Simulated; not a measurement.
# Geometry relaxation, with input and output: ScTlP₂ (part 1 of 2)

ScTlP₂ (P6₃/mmc, 8 atoms in the cell), computed with DFT, r2SCAN+rVV10, plane waves, PAW, no spin polarisation.

The structure was built on a prototype by a generator; it need not be a known phase. The geometry comes from this level: PBEsol.

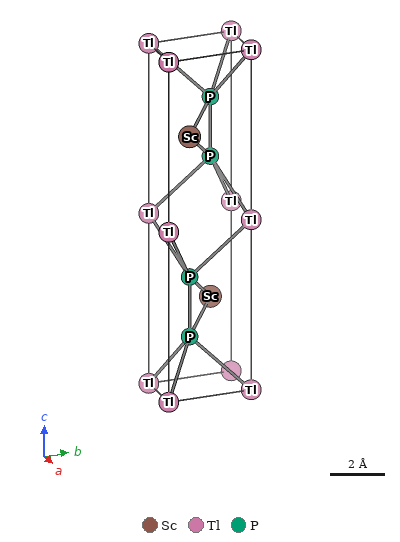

Fig. 1: The structure as given in the input (ball-and-stick view of the cell of the calculation, seen slightly off an axis). An atom can appear more than once, as a periodic image.

## Input
```yaml
crystal:
  lattice:
    - [4.090557119, 0.0, 0.0]
    - [-2.0452785595, 3.5425263807, 0.0]
    - [0.0, 0.0, 13.0225563451]
  atoms:
    - { symbol: Sc, position: [0.3333333333, 0.6666666667, 0.25] }
    - { symbol: Sc, position: [0.6666666667, 0.3333333333, 0.75] }
    - { symbol: Tl, position: [0.0, 0.0, 0.5] }
    - { symbol: Tl, position: [0.0, 0.0, 0.0] }
    - { symbol: P, position: [0.3333333333, 0.6666666667, 0.8375995026] }
    - { symbol: P, position: [0.6666666667, 0.3333333333, 0.1624004974] }
    - { symbol: P, position: [0.6666666667, 0.3333333333, 0.3375995026] }
    - { symbol: P, position: [0.3333333333, 0.6666666667, 0.6624004974] }
kpoints:
  mp_grid: { grid: [6, 6, 2] }
hamiltonian:
  xc: r2scan
  dispersion: rvv10
scf:
  occupations: { method: fermi_dirac, width: 0.03 }
relax:
  f_tol: 0.01
  cell: {}
  max_steps: 120
```

Machine: 4 threads of Arm Neoverse V2, 24 GiB of memory available, shared host.

Command:
```bash
dft run input.yaml --threads 4 --pin off --max-ram 4608MiB --backend cpu --events-out ev --progress --plain --runs-dir out
```

## The program's output
```
Engine: dft, aarch64-unknown-linux-gnu
Pseudopotentials: kind: paw
Pseudopotential: Sc, paw, valence charge 11, recommended cutoff 500 eV (meta_gga), Sc.paw
Pseudopotential: Tl, paw, valence charge 13, recommended cutoff 500 eV (meta_gga), Tl.paw
Pseudopotential: P, paw, valence charge 5, recommended cutoff 500 eV (meta_gga), P.paw
Functional definition: r2SCAN+rVV10
  parameter k0 = 0.174
  parameter k1 = 0.065
  parameter a1 = 4.9479
  exchange = r2scan_x(k0 = k0, k1 = k1, a1 = a1)
  correlation = r2scan_c + rvv10(11.95, 0.0093)
Crystal: 8 atoms, lattice volume = 188.709 Å³
Basis set: ecut = 500 eV, 4817 PW (Γ), exchange–correlation on 144×144×432 points (64 copies of the dense FFT grid, shifted against one another)
Bands: 42, of which v1, the nominal top of the filled ones, is band 34 counted from 1 (33 counted from 0)
Symmetry: 24 space group operations
Space group: P63/mmc (ITA 194), of the structure as read, at distance tolerance 5.7e-5 Å
k-points: 14 of 72
Non-local potential: Sc, projectors of the file, l = 0: 3, l = 1: 2, l = 2: 3, l = 3: 1
Non-local potential: Tl, projectors of the file, l = 0: 2, l = 1: 2, l = 2: 2, l = 3: 1
Non-local potential: P, projectors of the file, l = 0: 2, l = 1: 2, l = 2: 2
PAW form: soft (Blöchl's): semilocal exchange-correlation on the pseudo side does not see the compensation charge
rVV10 density: all electrons in the spheres
PAW frozen core: Sc, regenerated for the run's functional (the file was generated under x = pbe(κ = 0.804, μ = 0.2195149727645171), c = pbe(β = 0.06672455060314922))
PAW frozen core: Tl, regenerated for the run's functional (the file was generated under x = pbe(κ = 0.804, μ = 0.2195149727645171), c = pbe(β = 0.06672455060314922))
PAW frozen core: P, regenerated for the run's functional (the file was generated under x = pbe(κ = 0.804, μ = 0.2195149727645171), c = pbe(β = 0.06672455060314922))
PAW one-centre angular grid: Sc, 590 points (default); XC on 160 Gauss nodes
PAW one-centre angular grid: Tl, 590 points (default); XC on 160 Gauss nodes
PAW one-centre angular grid: P, 302 points (default); XC on 160 Gauss nodes
Initial density: superposition of atomic densities (neutral atoms: chi_scale 0, normalization atom), corrected by the library's trained network
Initial wavefunctions: pseudopotential atomic-orbital guess
Functional: x = r2scan, c = r2scan + rvv10(b = 11.95, C = 0.0093); τ floored in thin density (d = 2e-4 eV/Å³)
SCF iter   1: F=—  HF=-30230.238512 eV  |F-HF|=—  |Δ(HF+E_count)|=         —  Δρ=8.36e-3  dr2=1.35e-1  dr2_τ=5.38e-2  ethr=1.77e-3  ⟨swp⟩=8.1  Hψ=2841  notcnv=0
preconditioner: auto → Resta (q_TF=auto, 2.301 Å⁻¹)  ε∞=5.0  [insulator: Δε(μ)=0.587 eV  Ē_g=9.749 eV  σ=0.030 eV  W_gap=1.00  n_scr=50 (ndim 8)  ℏωp=19.5 eV  f_vac=0.000  D(μ)=0.00/eV (n_scr^D=0)  ε∞_Penn≈5.0]
SCF iter   2: F=—  HF=-30230.318615 eV  |F-HF|=—  |Δ(HF+E_count)|=   8.01e-2  Δρ=3.43e-3  dr2=2.46e-2  dr2_τ=1.94e-3  ethr=1.99e-4  ⟨swp⟩=3.3  Hψ=1297  notcnv=0  defer=39
SCF iter   3: F=—  HF=-30230.318290 eV  |F-HF|=—  |Δ(HF+E_count)|=   3.25e-4  Δρ=1.31e-3  dr2=3.18e-3  dr2_τ=1.23e-4  ethr=3.62e-5  ⟨swp⟩=3.0  Hψ=958  notcnv=0  defer=25
automatic band count: iteration 3 solves 41 bands in place of 42: the levels show a gap, and the empty bands left out lie too high to hold charge; the band table lists the bands solved (type scf.n_extra_bands for more)
SCF iter   4: F=—  HF=-30230.318968 eV  |F-HF|=—  |Δ(HF+E_count)|=   6.78e-4  Δρ=3.26e-4  dr2=2.63e-4  dr2_τ=1.64e-5  ethr=4.67e-6  ⟨swp⟩=2.9  Hψ=1041  notcnv=0  defer=25
SCF iter   5: F=—  HF=-30230.318993 eV  |F-HF|=—  |Δ(HF+E_count)|=   2.52e-5  Δρ=8.50e-5  dr2=2.08e-5  dr2_τ=1.63e-6  ethr=3.87e-7  ⟨swp⟩=2.4  Hψ=957  notcnv=0  defer=25
SCF iter   6: F=—  HF=-30230.319179 eV  |F-HF|=—  |Δ(HF+E_count)|=   1.86e-4  Δρ=2.83e-5  dr2=1.93e-6  dr2_τ=1.18e-7  ethr=3.06e-8  ⟨swp⟩=3.5  Hψ=1177  notcnv=0  defer=25
SCF iter   7: F=—  HF=-30230.319179 eV  |F-HF|=—  |Δ(HF+E_count)|=   1.29e-7  Δρ=6.40e-6  dr2=1.33e-7  dr2_τ=2.32e-9  ethr=2.84e-9  ⟨swp⟩=2.1  Hψ=743  notcnv=0  defer=25
SCF iter   8: F=-30230.319179 eV  HF=-30230.319179 eV  |F-HF|=4.04e-10  |Δ(HF+E_count)|=   9.85e-9  Δρ=9.61e-7  dr2=2.39e-9  dr2_τ=6.83e-11  ethr=1.47e-10  ⟨swp⟩=5.0  Hψ=2049  notcnv=0
SCF 1 converged in 8 iterations: F = -30230.319179 eV  dr2 = 2.39e-9
  greatest PAW one-centre occupation: 0.998 electrons in one spin orbital (limit 2), on the Sc atom at site 1 (counted from 0), in its partial waves of l = 0
relax step   1: F+E_penalty+E_count = -30230.31917892 eV  Δ(F+E_penalty+E_count) = +0.000e0 eV  max|allowed force component| = 8.287e-2 eV/Å  Δτ_max = 0.0000 Å  P = +1.500 GPa  Ω = 188.709 Å³  (8 SCF iters, dr2 threshold 1.00e-7 eV, accepted)
Crystal: 8 atoms, lattice volume = 195.114 Å³
Basis set: ecut = 500 eV, 4939 PW (Γ), exchange–correlation on 144×144×432 points (64 copies of the dense FFT grid, shifted against one another)
rVV10 density: all electrons in the spheres
Initial density: handed on by an earlier stage of this run
Initial wavefunctions: those handed on with the density
iter 1 solved again at ethr=1.62e-5 eV; its pass at ethr=3.10e-3 eV (dr2=1.10e-2 eV) is discarded
SCF iter   1: F=—  HF=-30230.265498 eV  |F-HF|=—  |Δ(HF+E_count)|=         —  Δρ=1.43e-3  dr2=1.07e-2  dr2_τ=3.53e-2  ethr=1.62e-5  ⟨swp⟩=2.1  Hψ=3300  notcnv=0
automatic band count: iteration 1 solves 40 bands in place of 42: the levels show a gap, and the empty bands left out lie too high to hold charge; the band table lists the bands solved (type scf.n_extra_bands for more)
preconditioner: auto → Resta (q_TF=auto, 2.289 Å⁻¹)  ε∞=5.3  [insulator: Δε(μ)=0.576 eV  Ē_g=9.292 eV  σ=0.030 eV  W_gap=1.00  n_scr=50 (ndim 8)  ℏωp=19.2 eV  f_vac=0.000  D(μ)=0.00/eV (n_scr^D=0)  ε∞_Penn≈5.3]
SCF iter   2: F=—  HF=-30230.348961 eV  |F-HF|=—  |Δ(HF+E_count)|=   8.35e-2  Δρ=7.52e-4  dr2=2.43e-3  dr2_τ=1.30e-4  ethr=1.57e-5  ⟨swp⟩=2.3  Hψ=1098  notcnv=0
SCF iter   3: F=—  HF=-30230.348635 eV  |F-HF|=—  |Δ(HF+E_count)|=   3.26e-4  Δρ=3.29e-4  dr2=3.62e-4  dr2_τ=6.68e-6  ethr=3.57e-6  ⟨swp⟩=2.0  Hψ=709  notcnv=0
SCF iter   4: F=—  HF=-30230.348823 eV  |F-HF|=—  |Δ(HF+E_count)|=   1.87e-4  Δρ=9.11e-5  dr2=1.74e-5  dr2_τ=6.39e-7  ethr=5.32e-7  ⟨swp⟩=2.0  Hψ=724  notcnv=0
SCF iter   5: F=—  HF=-30230.348828 eV  |F-HF|=—  |Δ(HF+E_count)|=   5.26e-6  Δρ=2.91e-5  dr2=2.83e-6  dr2_τ=2.15e-7  ethr=2.56e-8  ⟨swp⟩=2.6  Hψ=1053  notcnv=0
SCF iter   6: F=-30230.348828 eV  HF=-30230.348828 eV  |F-HF|=2.95e-8  |Δ(HF+E_count)|=   1.51e-7  Δρ=7.21e-6  dr2=1.39e-7  dr2_τ=6.10e-9  ethr=1.18e-9  ⟨swp⟩=5.0  Hψ=1956  notcnv=0
SCF 2 converged in 6 iterations: F = -30230.348828 eV  dr2 = 1.39e-7
relax step   2: F+E_penalty+E_count = -30230.34882795 eV  Δ(F+E_penalty+E_count) = -2.965e-2 eV  max|allowed force component| = 8.901e-2 eV/Å  Δτ_max = 0.0164 Å  P = -0.197 GPa  Ω = 195.114 Å³  energy of the carried Pulay correction = -1.032e-3 eV  (6 SCF iters, dr2 threshold 8.00e-7 eV, accepted)
Crystal: 8 atoms, lattice volume = 194.996 Å³
Basis set: ecut = 500 eV, 4975 PW (Γ), exchange–correlation on 144×144×432 points (64 copies of the dense FFT grid, shifted against one another)
rVV10 density: all electrons in the spheres
iter 1 solved again at ethr=1.33e-6 eV; its pass at ethr=3.10e-3 eV (dr2=9.05e-4 eV) is discarded
SCF iter   1: F=—  HF=-30230.349313 eV  |F-HF|=—  |Δ(HF+E_count)|=         —  Δρ=3.56e-4  dr2=8.75e-4  dr2_τ=3.90e-4  ethr=1.33e-6  ⟨swp⟩=3.0  Hψ=2993  notcnv=0
automatic band count: iteration 1 solves 40 bands in place of 42: the levels show a gap, and the empty bands left out lie too high to hold charge; the band table lists the bands solved (type scf.n_extra_bands for more)
preconditioner: auto → Resta (q_TF=auto, 2.289 Å⁻¹)  ε∞=5.3  [insulator: Δε(μ)=0.581 eV  Ē_g=9.276 eV  σ=0.030 eV  W_gap=1.00  n_scr=50 (ndim 8)  ℏωp=19.2 eV  f_vac=0.000  D(μ)=0.00/eV (n_scr^D=0)  ε∞_Penn≈5.3]
SCF iter   2: F=—  HF=-30230.349783 eV  |F-HF|=—  |Δ(HF+E_count)|=   4.70e-4  Δρ=1.28e-4  dr2=5.76e-5  dr2_τ=5.92e-6  ethr=1.29e-6  ⟨swp⟩=2.0  Hψ=750  notcnv=0
SCF iter   3: F=—  HF=-30230.349964 eV  |F-HF|=—  |Δ(HF+E_count)|=   1.80e-4  Δρ=5.29e-5  dr2=9.98e-6  dr2_τ=6.29e-7  ethr=8.46e-8  ⟨swp⟩=2.2  Hψ=943  notcnv=0
SCF iter   4: F=—  HF=-30230.349964 eV  |F-HF|=—  |Δ(HF+E_count)|=   6.34e-7  Δρ=1.95e-5  dr2=6.44e-7  dr2_τ=2.29e-8  ethr=1.47e-8  ⟨swp⟩=2.0  Hψ=739  notcnv=0
SCF iter   5: F=-30230.349965 eV  HF=-30230.349965 eV  |F-HF|=3.08e-9  |Δ(HF+E_count)|=   3.29e-7  Δρ=2.60e-6  dr2=1.45e-8  dr2_τ=1.39e-9  ethr=7.28e-10  ⟨swp⟩=5.0  Hψ=2045  notcnv=0
SCF 3 converged in 5 iterations: F = -30230.349965 eV  dr2 = 1.45e-8
relax step   3: F+E_penalty+E_count = -30230.34996472 eV  Δ(F+E_penalty+E_count) = -1.137e-3 eV  max|allowed force component| = 3.038e-2 eV/Å  Δτ_max = 0.0046 Å  P = -0.048 GPa  Ω = 194.996 Å³  energy of the carried Pulay correction = -1.013e-3 eV  (5 SCF iters, dr2 threshold 4.95e-7 eV, accepted)
Crystal: 8 atoms, lattice volume = 194.987 Å³
rVV10 density: all electrons in the spheres
iter 1 solved again at ethr=3.13e-8 eV; its pass at ethr=3.10e-3 eV (dr2=2.13e-5 eV) is discarded
SCF iter   1: F=—  HF=-30230.350064 eV  |F-HF|=—  |Δ(HF+E_count)|=         —  Δρ=8.79e-5  dr2=2.66e-5  dr2_τ=1.73e-5  ethr=3.13e-8  ⟨swp⟩=3.6  Hψ=3007  notcnv=0
automatic band count: iteration 1 solves 40 bands in place of 42: the levels show a gap, and the empty bands left out lie too high to hold charge; the band table lists the bands solved (type scf.n_extra_bands for more)
preconditioner: auto → Resta (q_TF=auto, 2.289 Å⁻¹)  ε∞=5.3  [insulator: Δε(μ)=0.579 eV  Ē_g=9.286 eV  σ=0.030 eV  W_gap=1.00  n_scr=50 (ndim 8)  ℏωp=19.2 eV  f_vac=0.000  D(μ)=0.00/eV (n_scr^D=0)  ε∞_Penn≈5.3]
SCF iter   2: F=—  HF=-30230.350066 eV  |F-HF|=—  |Δ(HF+E_count)|=   2.56e-6  Δρ=4.14e-5  dr2=4.30e-6  dr2_τ=1.68e-7  ethr=3.13e-8  ⟨swp⟩=2.0  Hψ=924  notcnv=0
SCF iter   3: F=—  HF=-30230.350066 eV  |F-HF|=—  |Δ(HF+E_count)|=   8.59e-7  Δρ=1.44e-5  dr2=5.28e-7  dr2_τ=3.38e-8  ethr=6.32e-9  ⟨swp⟩=2.0  Hψ=924  notcnv=0
SCF iter   4: F=—  HF=-30230.350065 eV  |F-HF|=—  |Δ(HF+E_count)|=   6.49e-8  Δρ=4.30e-6  dr2=6.24e-8  dr2_τ=3.01e-9  ethr=7.76e-10  ⟨swp⟩=2.5  Hψ=1001  notcnv=0
SCF iter   5: F=-30230.350065 eV  HF=-30230.350065 eV  |F-HF|=1.67e-10  |Δ(HF+E_count)|=   1.04e-9  Δρ=1.23e-6  dr2=4.19e-9  dr2_τ=1.46e-10  ethr=8.49e-11  ⟨swp⟩=5.0  Hψ=2058  notcnv=0
SCF 4 converged in 5 iterations: F = -30230.350065 eV  dr2 = 4.19e-9
relax step   4: F+E_penalty+E_count = -30230.35006548 eV  Δ(F+E_penalty+E_count) = -1.008e-4 eV  max|allowed force component| = 1.908e-3 eV/Å  Δτ_max = 0.0015 Å  P = +0.002 GPa  Ω = 194.987 Å³  energy of the carried Pulay correction = -1.012e-3 eV  (5 SCF iters, dr2 threshold 5.77e-8 eV, accepted)
rVV10 density: all electrons in the spheres
Initial wavefunctions: pseudopotential atomic-orbital guess (no wavefunctions were taken with the density)
iter 1 solved again at ethr=3.09e-7 eV; its pass at ethr=3.10e-3 eV (dr2=2.10e-4 eV) is discarded
SCF iter   1: F=—  HF=-30230.351066 eV  |F-HF|=—  |Δ(HF+E_count)|=         —  Δρ=4.20e-5  dr2=3.80e-7  dr2_τ=3.59e-6  ethr=3.09e-7  ⟨swp⟩=4.1  Hψ=4371  notcnv=0
preconditioner: auto → Resta (q_TF=auto, 2.289 Å⁻¹)  ε∞=5.0  [insulator: Δε(μ)=0.578 eV  Ē_g=9.590 eV  σ=0.030 eV  W_gap=1.00  n_scr=50 (ndim 8)  ℏωp=19.2 eV  f_vac=0.000  D(μ)=0.00/eV (n_scr^D=0)  ε∞_Penn≈5.0]
SCF iter   2: F=—  HF=-30230.351099 eV  |F-HF|=—  |Δ(HF+E_count)|=   3.25e-5  Δρ=2.18e-5  dr2=1.01e-7  dr2_τ=1.60e-7  ethr=5.59e-10  ⟨swp⟩=3.0  Hψ=1208  notcnv=0
SCF iter   3: F=—  HF=-30230.351099 eV  |F-HF|=—  |Δ(HF+E_count)|=   2.83e-7  Δρ=1.57e-6  dr2=4.68e-9  dr2_τ=1.05e-9  ethr=1.49e-10  ⟨swp⟩=2.0  Hψ=1064  notcnv=0
SCF iter   4: F=—  HF=-30230.351099 eV  |F-HF|=—  |Δ(HF+E_count)|=  5.53e-10  Δρ=4.92e-7  dr2=4.01e-10  dr2_τ=8.97e-11  ethr=6.89e-12  ⟨swp⟩=2.7  Hψ=832  notcnv=0
SCF iter   5: F=—  HF=-30230.351099 eV  |F-HF|=—  |Δ(HF+E_count)|=  8.73e-11  Δρ=1.83e-7  dr2=1.11e-10  dr2_τ=7.68e-12  ethr=1.00e-12  ⟨swp⟩=5.5  Hψ=2242  notcnv=0
SCF iter   6: F=-30230.351099 eV  HF=-30230.351099 eV  |F-HF|=3.64e-12  |Δ(HF+E_count)|=  1.82e-11  Δρ=3.93e-8  dr2=6.00e-12  dr2_τ=1.19e-13  ethr=1.00e-12  ⟨swp⟩=4.5  Hψ=1769  notcnv=0
SCF 5 converged in 6 iterations: F = -30230.351099 eV  dr2 = 6.00e-12
relax step   5: F+E_penalty+E_count = -30230.35109915 eV  Δ(F+E_penalty+E_count) = -1.034e-3 eV  max|allowed force component| = 1.937e-3 eV/Å  Δτ_max = 0.0000 Å  P = +0.004 GPa  Ω = 194.987 Å³  stress off target by 9.59e-3 GPa  SCF on the basis re-selected at this cell (its energy is not comparable with the rows above)  (6 SCF iters)
```

Timing: the r2SCAN+rVV10 relaxation behind this (8 atoms in its input) took 26 s on 4 threads of Arm Neoverse V2. The machine was shared, and the program was a development build.
